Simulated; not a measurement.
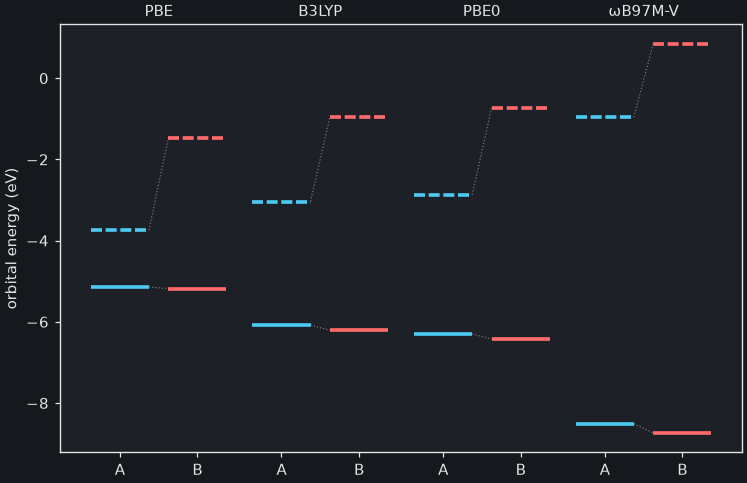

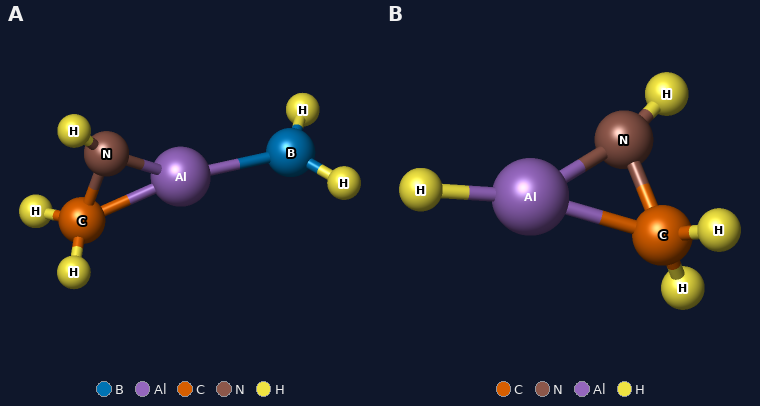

One change: A, CH₅AlBN (SMILES [BH2][Al]1[CH2][NH]1), becomes B, CH₄AlN (SMILES [CH2]1[NH][AlH]1). BH₂ on Al is replaced by H. HOMO (solid) and LUMO (dashed) computed in def2-TZVPP at PBE0-D4/def2-TZVP geometries, both minima by their frequencies, gas phase. Empty levels above zero depend strongly on the basis.

What does the change do to HOMO and LUMO?

Answer. PBE: the HOMO falls by 0.04 eV, the LUMO rises by 2.27 eV, and the separation goes from 1.40 to 3.70 eV. B3LYP: the HOMO falls by 0.13 eV, the LUMO rises by 2.09 eV, and the separation goes from 3.04 to 5.26 eV. PBE0: the HOMO falls by 0.13 eV, the LUMO rises by 2.14 eV, and the separation goes from 3.43 to 5.70 eV. ωB97M-V: the HOMO falls by 0.23 eV, the LUMO rises by 1.80 eV, and the separation goes from 7.55 to 9.58 eV.

Do the functionals agree on the effect?

Answer. They agree on the direction for both levels; the HOMO shift lies between −0.23 and −0.04 eV and the LUMO shift between 1.80 and 2.27 eV, while the separations themselves differ by up to 6.2 eV between functionals.
